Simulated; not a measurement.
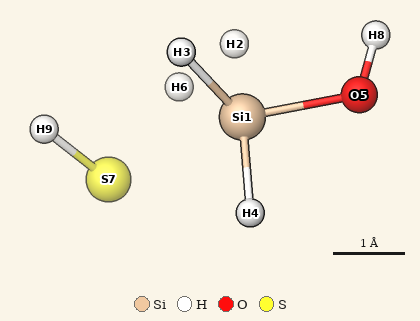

*The starting structure (ball-and-stick view, seen at a tilt; atoms are numbered from 1 in the order of the input).*

Bond lengths as drawn: H–O 0.98 Å, H–S 1.36 Å, H–Si 1.50 Å and O–Si 1.69 Å.

**SiH6SO: molecular dynamics (part 1 of 3)**

System: SiH6SO.
Method: RKS PBE-D4/def2-SVP.

It belongs to a series of runs on one base structure; here: dynamics from the highest image of the converged band. Figures and captions count atoms from 1; the log counts them from 0 in places.

The input
```yaml
crystal:
  periodic: [false, false, false]
  atoms:
    - { symbol: Si, position_ang: [-0.283088, 0.357133, 0.409856] }
    - { symbol: H, position_ang: [1.121773, -0.640341, 0.042638] }
    - { symbol: H, position_ang: [0.312639, 1.545209, -0.28775] }
    - { symbol: H, position_ang: [-1.759342, 0.506524, 0.625514] }
    - { symbol: O, position_ang: [0.115581, 0.112645, 2.033493] }
    - { symbol: H, position_ang: [0.576351, -0.930698, -0.77932] }
    - { symbol: S, position_ang: [-0.783929, -0.964873, -1.7373] }
    - { symbol: H, position_ang: [1.060979, -0.070258, 2.190974] }
    - { symbol: H, position_ang: [-0.361062, 0.084558, -2.498106] }
basis:
  gaussian: { orbitals: def2-SVP }
hamiltonian:
  xc: pbe
  dispersion: d4
md:
  timestep: 0.5
  n_steps: 200
  ensemble: nve
  temperature: 300.0
  initial_velocities: maxwell_boltzmann
  seed: 9267
```

Hardware: 2 threads of Arm Neoverse V2, 24 GiB of memory available, shared host.

Launched with:
```bash
dft run input.yaml --threads 2 --pin off --max-ram 3072MiB --backend cpu --events-out ev --progress --plain --runs-dir out
```

Output
```
Engine: dft, aarch64-unknown-linux-gnu
Functional definition: PBE
  parameter kappa = 0.804
  parameter beta = 0.06672455060314922
  exchange = pbe_x(kappa = kappa, mu = beta*pi^2/3)
  correlation = pbe_c(beta = beta)
892 factors; their error is unknown
mean field evaluation 1: about -20832.8206 eV, gradient 5.3e1 eV
mean field evaluation 2: about -20784.9378 eV, gradient 1.5e2 eV
mean field evaluation 4: about -20837.6798 eV, gradient 9.6e0 eV
mean field evaluation 8: about -20837.9821 eV, gradient 1.9e-1 eV
mean field evaluation 16: about -20837.9259 eV, gradient 1.0e-4 eV
mean field -20837.92585676 eV, -765.7796507825 hartree, gradient 1.8e-5 eV, S^2 0.000000; 0 other end points of the search recorded, 0 dependent functions left out
the calculation of the forces begins
reference -20837.92588813 eV, -765.7796519354 hartree; 22, 22 occupied and 58, 58 virtual orbitals, 892 factors
md step     0: t =     0.00 fs  T =   300.0 K  F+E_penalty+E_count = -20838.09112156 eV  E_kin = 0.271446 eV  conserved = -20837.81967556 eV  (27 SCF iters)
these checks for a lower state are left out or cut short: starts, cluster_reference, orbital_swaps, neighbouring_geometries, increment
892 factors; their error is unknown
mean field -20837.91885391 eV, -765.7793934325 hartree, gradient 2.4e-5 eV, S^2 0.000000; 0 other end points of the search recorded, 0 dependent functions left out
the calculation of the forces begins
reference -20837.91888530 eV, -765.7793945861 hartree; 22, 22 occupied and 58, 58 virtual orbitals, 892 factors
md step     1: t =     0.50 fs  T =   291.6 K  F+E_penalty+E_count = -20838.08344088 eV  E_kin = 0.263811 eV  conserved = -20837.81963033 eV  (29 SCF iters, 3 dispersion substeps)
[... from here on the SCF iterations and repeated set-up lines of each step are left out, up to the last step ...]
md step     2: t =     1.00 fs  T =   267.9 K  F+E_penalty+E_count = -20838.06174753 eV  E_kin = 0.242386 eV  conserved = -20837.81936165 eV  (29 SCF iters, 3 dispersion substeps)
md step     3: t =     1.50 fs  T =   233.8 K  F+E_penalty+E_count = -20838.03051289 eV  E_kin = 0.211581 eV  conserved = -20837.81893148 eV  (29 SCF iters, 3 dispersion substeps)
md step     4: t =     2.00 fs  T =   197.0 K  F+E_penalty+E_count = -20837.99668671 eV  E_kin = 0.178235 eV  conserved = -20837.81845215 eV  (30 SCF iters, 3 dispersion substeps)
md step     5: t =     2.50 fs  T =   165.6 K  F+E_penalty+E_count = -20837.96789504 eV  E_kin = 0.149832 eV  conserved = -20837.81806345 eV  (29 SCF iters, 3 dispersion substeps)
md step     6: t =     3.00 fs  T =   146.3 K  F+E_penalty+E_count = -20837.95026202 eV  E_kin = 0.132376 eV  conserved = -20837.81788618 eV  (29 SCF iters, 3 dispersion substeps)
md step     7: t =     3.50 fs  T =   142.1 K  F+E_penalty+E_count = -20837.94656737 eV  E_kin = 0.128597 eV  conserved = -20837.81796994 eV  (29 SCF iters, 3 dispersion substeps)
md step     8: t =     4.00 fs  T =   151.7 K  F+E_penalty+E_count = -20837.95550942 eV  E_kin = 0.137243 eV  conserved = -20837.81826655 eV  (29 SCF iters, 3 dispersion substeps)
md step     9: t =     4.50 fs  T =   170.0 K  F+E_penalty+E_count = -20837.97246624 eV  E_kin = 0.153819 eV  conserved = -20837.81864715 eV  (30 SCF iters, 3 dispersion substeps)
md step    10: t =     5.00 fs  T =   190.7 K  F+E_penalty+E_count = -20837.99147067 eV  E_kin = 0.172509 eV  conserved = -20837.81896139 eV  (29 SCF iters, 3 dispersion substeps)
md step    11: t =     5.50 fs  T =   208.2 K  F+E_penalty+E_count = -20838.00750719 eV  E_kin = 0.188400 eV  conserved = -20837.81910698 eV  (29 SCF iters, 3 dispersion substeps)
md step    12: t =     6.00 fs  T =   219.9 K  F+E_penalty+E_count = -20838.01808363 eV  E_kin = 0.199010 eV  conserved = -20837.81907340 eV  (28 SCF iters, 3 dispersion substeps)
md step    13: t =     6.50 fs  T =   226.0 K  F+E_penalty+E_count = -20838.02342743 eV  E_kin = 0.204495 eV  conserved = -20837.81893228 eV  (29 SCF iters, 3 dispersion substeps)
md step    14: t =     7.00 fs  T =   228.4 K  F+E_penalty+E_count = -20838.02544318 eV  E_kin = 0.206662 eV  conserved = -20837.81878112 eV  (30 SCF iters, 3 dispersion substeps)
md step    15: t =     7.50 fs  T =   229.4 K  F+E_penalty+E_count = -20838.02627664 eV  E_kin = 0.207598 eV  conserved = -20837.81867819 eV  (30 SCF iters, 3 dispersion substeps)
md step    16: t =     8.00 fs  T =   230.8 K  F+E_penalty+E_count = -20838.02744506 eV  E_kin = 0.208828 eV  conserved = -20837.81861662 eV  (30 SCF iters, 3 dispersion substeps)
md step    17: t =     8.50 fs  T =   233.6 K  F+E_penalty+E_count = -20838.02989838 eV  E_kin = 0.211341 eV  conserved = -20837.81855756 eV  (29 SCF iters, 3 dispersion substeps)
md step    18: t =     9.00 fs  T =   238.8 K  F+E_penalty+E_count = -20838.03457983 eV  E_kin = 0.216103 eV  conserved = -20837.81847726 eV  (28 SCF iters, 3 dispersion substeps)
md step    19: t =     9.50 fs  T =   248.0 K  F+E_penalty+E_count = -20838.04279204 eV  E_kin = 0.224401 eV  conserved = -20837.81839069 eV  (29 SCF iters, 3 dispersion substeps)
md step    20: t =    10.00 fs  T =   262.6 K  F+E_penalty+E_count = -20838.05598699 eV  E_kin = 0.237643 eV  conserved = -20837.81834380 eV  (29 SCF iters, 3 dispersion substeps)
md step    21: t =    10.50 fs  T =   283.7 K  F+E_penalty+E_count = -20838.07507555 eV  E_kin = 0.256684 eV  conserved = -20837.81839146 eV  (29 SCF iters, 3 dispersion substeps)
md step    22: t =    11.00 fs  T =   310.6 K  F+E_penalty+E_count = -20838.09960815 eV  E_kin = 0.281036 eV  conserved = -20837.81857195 eV  (29 SCF iters, 3 dispersion substeps)
md step    23: t =    11.50 fs  T =   340.8 K  F+E_penalty+E_count = -20838.12720758 eV  E_kin = 0.308318 eV  conserved = -20837.81888971 eV  (28 SCF iters, 3 dispersion substeps)
md step    24: t =    12.00 fs  T =   369.4 K  F+E_penalty+E_count = -20838.15354504 eV  E_kin = 0.334245 eV  conserved = -20837.81929967 eV  (28 SCF iters, 3 dispersion substeps)
md step    25: t =    12.50 fs  T =   390.6 K  F+E_penalty+E_count = -20838.17308047 eV  E_kin = 0.353381 eV  conserved = -20837.81969954 eV  (28 SCF iters, 3 dispersion substeps)
md step    26: t =    13.00 fs  T =   398.7 K  F+E_penalty+E_count = -20838.18066316 eV  E_kin = 0.360725 eV  conserved = -20837.81993827 eV  (28 SCF iters, 3 dispersion substeps)
md step    27: t =    13.50 fs  T =   391.2 K  F+E_penalty+E_count = -20838.17381278 eV  E_kin = 0.353954 eV  conserved = -20837.81985920 eV  (28 SCF iters, 3 dispersion substeps)
md step    28: t =    14.00 fs  T =   370.9 K  F+E_penalty+E_count = -20838.15497612 eV  E_kin = 0.335590 eV  conserved = -20837.81938581 eV  (28 SCF iters, 3 dispersion substeps)
md step    29: t =    14.50 fs  T =   346.9 K  F+E_penalty+E_count = -20838.13246252 eV  E_kin = 0.313841 eV  conserved = -20837.81862123 eV  (28 SCF iters, 3 dispersion substeps)
md step    30: t =    15.00 fs  T =   332.5 K  F+E_penalty+E_count = -20838.11868235 eV  E_kin = 0.300815 eV  conserved = -20837.81786782 eV  (28 SCF iters, 3 dispersion substeps)
md step    31: t =    15.50 fs  T =   340.4 K  F+E_penalty+E_count = -20838.12548475 eV  E_kin = 0.307980 eV  conserved = -20837.81750501 eV  (27 SCF iters, 3 dispersion substeps)
md step    32: t =    16.00 fs  T =   376.6 K  F+E_penalty+E_count = -20838.15851966 eV  E_kin = 0.340765 eV  conserved = -20837.81775484 eV  (27 SCF iters, 3 dispersion substeps)
md step    33: t =    16.50 fs  T =   437.1 K  F+E_penalty+E_count = -20838.21400991 eV  E_kin = 0.395490 eV  conserved = -20837.81851944 eV  (27 SCF iters, 3 dispersion substeps)
md step    34: t =    17.00 fs  T =   509.2 K  F+E_penalty+E_count = -20838.28020467 eV  E_kin = 0.460758 eV  conserved = -20837.81944716 eV  (27 SCF iters, 3 dispersion substeps)
md step    35: t =    17.50 fs  T =   577.4 K  F+E_penalty+E_count = -20838.34260760 eV  E_kin = 0.522449 eV  conserved = -20837.82015876 eV  (27 SCF iters, 3 dispersion substeps)
md step    36: t =    18.00 fs  T =   629.2 K  F+E_penalty+E_count = -20838.38972060 eV  E_kin = 0.569275 eV  conserved = -20837.82044546 eV  (27 SCF iters, 3 dispersion substeps)
md step    37: t =    18.50 fs  T =   658.8 K  F+E_penalty+E_count = -20838.41637223 eV  E_kin = 0.596058 eV  conserved = -20837.82031451 eV  (27 SCF iters, 3 dispersion substeps)
md step    38: t =    19.00 fs  T =   667.5 K  F+E_penalty+E_count = -20838.42383308 eV  E_kin = 0.603922 eV  conserved = -20837.81991092 eV  (27 SCF iters, 3 dispersion substeps)
md step    39: t =    19.50 fs  T =   661.3 K  F+E_penalty+E_count = -20838.41776120 eV  E_kin = 0.598350 eV  conserved = -20837.81941140 eV  (26 SCF iters, 3 dispersion substeps)
md step    40: t =    20.00 fs  T =   648.3 K  F+E_penalty+E_count = -20838.40554152 eV  E_kin = 0.586589 eV  conserved = -20837.81895214 eV  (27 SCF iters, 3 dispersion substeps)
md step    41: t =    20.50 fs  T =   636.1 K  F+E_penalty+E_count = -20838.39413764 eV  E_kin = 0.575530 eV  conserved = -20837.81860786 eV  (28 SCF iters, 3 dispersion substeps)
md step    42: t =    21.00 fs  T =   630.5 K  F+E_penalty+E_count = -20838.38886343 eV  E_kin = 0.570467 eV  conserved = -20837.81839692 eV  (28 SCF iters, 3 dispersion substeps)
md step    43: t =    21.50 fs  T =   635.2 K  F+E_penalty+E_count = -20838.39301472 eV  E_kin = 0.574713 eV  conserved = -20837.81830154 eV  (28 SCF iters, 3 dispersion substeps)
md step    44: t =    22.00 fs  T =   651.9 K  F+E_penalty+E_count = -20838.40810094 eV  E_kin = 0.589816 eV  conserved = -20837.81828450 eV  (29 SCF iters, 3 dispersion substeps)
md step    45: t =    22.50 fs  T =   680.9 K  F+E_penalty+E_count = -20838.43440891 eV  E_kin = 0.616104 eV  conserved = -20837.81830511 eV  (29 SCF iters, 3 dispersion substeps)
md step    46: t =    23.00 fs  T =   722.0 K  F+E_penalty+E_count = -20838.47161648 eV  E_kin = 0.653274 eV  conserved = -20837.81834281 eV  (28 SCF iters, 3 dispersion substeps)
md step    47: t =    23.50 fs  T =   774.4 K  F+E_penalty+E_count = -20838.51910174 eV  E_kin = 0.700685 eV  conserved = -20837.81841702 eV  (27 SCF iters, 3 dispersion substeps)
md step    48: t =    24.00 fs  T =   836.7 K  F+E_penalty+E_count = -20838.57563037 eV  E_kin = 0.757038 eV  conserved = -20837.81859250 eV  (27 SCF iters, 3 dispersion substeps)
md step    49: t =    24.50 fs  T =   905.7 K  F+E_penalty+E_count = -20838.63839795 eV  E_kin = 0.819455 eV  conserved = -20837.81894255 eV  (28 SCF iters, 3 dispersion substeps)
md step    50: t =    25.00 fs  T =   975.4 K  F+E_penalty+E_count = -20838.70200322 eV  E_kin = 0.882523 eV  conserved = -20837.81947982 eV  (27 SCF iters, 3 dispersion substeps)
md step    51: t =    25.50 fs  T =  1037.0 K  F+E_penalty+E_count = -20838.75836877 eV  E_kin = 0.938269 eV  conserved = -20837.82009961 eV  (27 SCF iters, 3 dispersion substeps)
md step    52: t =    26.00 fs  T =  1080.7 K  F+E_penalty+E_count = -20838.79840287 eV  E_kin = 0.977815 eV  conserved = -20837.82058831 eV  (27 SCF iters, 3 dispersion substeps)
md step    53: t =    26.50 fs  T =  1099.2 K  F+E_penalty+E_count = -20838.81527479 eV  E_kin = 0.994582 eV  conserved = -20837.82069290 eV  (27 SCF iters, 3 dispersion substeps)
md step    54: t =    27.00 fs  T =  1091.9 K  F+E_penalty+E_count = -20838.80819431 eV  E_kin = 0.987962 eV  conserved = -20837.82023239 eV  (27 SCF iters, 3 dispersion substeps)
md step    55: t =    27.50 fs  T =  1067.3 K  F+E_penalty+E_count = -20838.78494725 eV  E_kin = 0.965714 eV  conserved = -20837.81923314 eV  (27 SCF iters, 3 dispersion substeps)
md step    56: t =    28.00 fs  T =  1042.5 K  F+E_penalty+E_count = -20838.76124530 eV  E_kin = 0.943233 eV  conserved = -20837.81801185 eV  (27 SCF iters, 3 dispersion substeps)
md step    57: t =    28.50 fs  T =  1037.4 K  F+E_penalty+E_count = -20838.75575939 eV  E_kin = 0.938648 eV  conserved = -20837.81711093 eV  (27 SCF iters, 3 dispersion substeps)
md step    58: t =    29.00 fs  T =  1066.5 K  F+E_penalty+E_count = -20838.78202972 eV  E_kin = 0.965016 eV  conserved = -20837.81701359 eV  (26 SCF iters, 3 dispersion substeps)
md step    59: t =    29.50 fs  T =  1131.3 K  F+E_penalty+E_count = -20838.84143587 eV  E_kin = 1.023623 eV  conserved = -20837.81781257 eV  (27 SCF iters, 3 dispersion substeps)
md step    60: t =    30.00 fs  T =  1218.8 K  F+E_penalty+E_count = -20838.92189635 eV  E_kin = 1.102764 eV  conserved = -20837.81913220 eV  (27 SCF iters, 3 dispersion substeps)
md step    61: t =    30.50 fs  T =  1307.4 K  F+E_penalty+E_count = -20839.00333167 eV  E_kin = 1.182936 eV  conserved = -20837.82039520 eV  (27 SCF iters, 3 dispersion substeps)
md step    62: t =    31.00 fs  T =  1376.0 K  F+E_penalty+E_count = -20839.06620869 eV  E_kin = 1.245048 eV  conserved = -20837.82116107 eV  (27 SCF iters, 3 dispersion substeps)
md step    63: t =    31.50 fs  T =  1411.4 K  F+E_penalty+E_count = -20839.09830067 eV  E_kin = 1.277024 eV  conserved = -20837.82127695 eV  (27 SCF iters, 3 dispersion substeps)
md step    64: t =    32.00 fs  T =  1410.7 K  F+E_penalty+E_count = -20839.09726684 eV  E_kin = 1.276432 eV  conserved = -20837.82083486 eV  (27 SCF iters, 3 dispersion substeps)
md step    65: t =    32.50 fs  T =  1380.8 K  F+E_penalty+E_count = -20839.06947782 eV  E_kin = 1.249417 eV  conserved = -20837.82006061 eV  (27 SCF iters, 3 dispersion substeps)
md step    66: t =    33.00 fs  T =  1334.4 K  F+E_penalty+E_count = -20839.02664937 eV  E_kin = 1.207432 eV  conserved = -20837.81921749 eV  (27 SCF iters, 3 dispersion substeps)
md step    67: t =    33.50 fs  T =  1285.6 K  F+E_penalty+E_count = -20838.98178054 eV  E_kin = 1.163252 eV  conserved = -20837.81852842 eV  (27 SCF iters, 3 dispersion substeps)
md step    68: t =    34.00 fs  T =  1246.2 K  F+E_penalty+E_count = -20838.94567559 eV  E_kin = 1.127566 eV  conserved = -20837.81810978 eV  (26 SCF iters, 3 dispersion substeps)
md step    69: t =    34.50 fs  T =  1223.6 K  F+E_penalty+E_count = -20838.92506181 eV  E_kin = 1.107105 eV  conserved = -20837.81795665 eV  (26 SCF iters, 3 dispersion substeps)
md step    70: t =    35.00 fs  T =  1220.8 K  F+E_penalty+E_count = -20838.92256680 eV  E_kin = 1.104583 eV  conserved = -20837.81798394 eV  (26 SCF iters, 3 dispersion substeps)
md step    71: t =    35.50 fs  T =  1237.6 K  F+E_penalty+E_count = -20838.93792029 eV  E_kin = 1.119818 eV  conserved = -20837.81810192 eV  (26 SCF iters, 3 dispersion substeps)
md step    72: t =    36.00 fs  T =  1272.1 K  F+E_penalty+E_count = -20838.96929692 eV  E_kin = 1.151033 eV  conserved = -20837.81826421 eV  (26 SCF iters, 3 dispersion substeps)
md step    73: t =    36.50 fs  T =  1321.3 K  F+E_penalty+E_count = -20839.01404827 eV  E_kin = 1.195574 eV  conserved = -20837.81847449 eV  (26 SCF iters, 3 dispersion substeps)
md step    74: t =    37.00 fs  T =  1381.4 K  F+E_penalty+E_count = -20839.06869349 eV  E_kin = 1.249930 eV  conserved = -20837.81876357 eV  (26 SCF iters, 3 dispersion substeps)
md step    75: t =    37.50 fs  T =  1447.1 K  F+E_penalty+E_count = -20839.12849859 eV  E_kin = 1.309340 eV  conserved = -20837.81915869 eV  (27 SCF iters, 3 dispersion substeps)
md step    76: t =    38.00 fs  T =  1511.3 K  F+E_penalty+E_count = -20839.18712385 eV  E_kin = 1.367470 eV  conserved = -20837.81965402 eV  (27 SCF iters, 3 dispersion substeps)
md step    77: t =    38.50 fs  T =  1565.6 K  F+E_penalty+E_count = -20839.23679076 eV  E_kin = 1.416602 eV  conserved = -20837.82018898 eV  (27 SCF iters, 3 dispersion substeps)
md step    78: t =    39.00 fs  T =  1601.1 K  F+E_penalty+E_count = -20839.26930332 eV  E_kin = 1.448669 eV  conserved = -20837.82063467 eV  (25 SCF iters, 3 dispersion substeps)
md step    79: t =    39.50 fs  T =  1610.6 K  F+E_penalty+E_count = -20839.27806986 eV  E_kin = 1.457260 eV  conserved = -20837.82081021 eV  (27 SCF iters, 3 dispersion substeps)
md step    80: t =    40.00 fs  T =  1591.8 K  F+E_penalty+E_count = -20839.26086510 eV  E_kin = 1.440331 eV  conserved = -20837.82053406 eV  (27 SCF iters, 3 dispersion substeps)
md step    81: t =    40.50 fs  T =  1550.3 K  F+E_penalty+E_count = -20839.22246109 eV  E_kin = 1.402728 eV  conserved = -20837.81973275 eV  (27 SCF iters, 3 dispersion substeps)
md step    82: t =    41.00 fs  T =  1499.7 K  F+E_penalty+E_count = -20839.17549100 eV  E_kin = 1.356923 eV  conserved = -20837.81856812 eV  (26 SCF iters, 3 dispersion substeps)
md step    83: t =    41.50 fs  T =  1459.2 K  F+E_penalty+E_count = -20839.13776599 eV  E_kin = 1.320291 eV  conserved = -20837.81747460 eV  (27 SCF iters, 3 dispersion substeps)
md step    84: t =    42.00 fs  T =  1446.4 K  F+E_penalty+E_count = -20839.12571570 eV  E_kin = 1.308739 eV  conserved = -20837.81697700 eV  (27 SCF iters, 3 dispersion substeps)
md step    85: t =    42.50 fs  T =  1469.2 K  F+E_penalty+E_count = -20839.14667797 eV  E_kin = 1.329323 eV  conserved = -20837.81735521 eV  (27 SCF iters, 3 dispersion substeps)
md step    86: t =    43.00 fs  T =  1521.3 K  F+E_penalty+E_count = -20839.19487861 eV  E_kin = 1.376458 eV  conserved = -20837.81842062 eV  (27 SCF iters, 3 dispersion substeps)
md step    87: t =    43.50 fs  T =  1585.4 K  F+E_penalty+E_count = -20839.25417939 eV  E_kin = 1.434532 eV  conserved = -20837.81964774 eV  (27 SCF iters, 3 dispersion substeps)
```

Time and hardware: the PBE-D4/def2-SVP dynamics run behind this (9 atoms in its input) took 3.1 min on 2 threads of Arm Neoverse V2. The machine was shared, so the time is rough. The program was a development build.
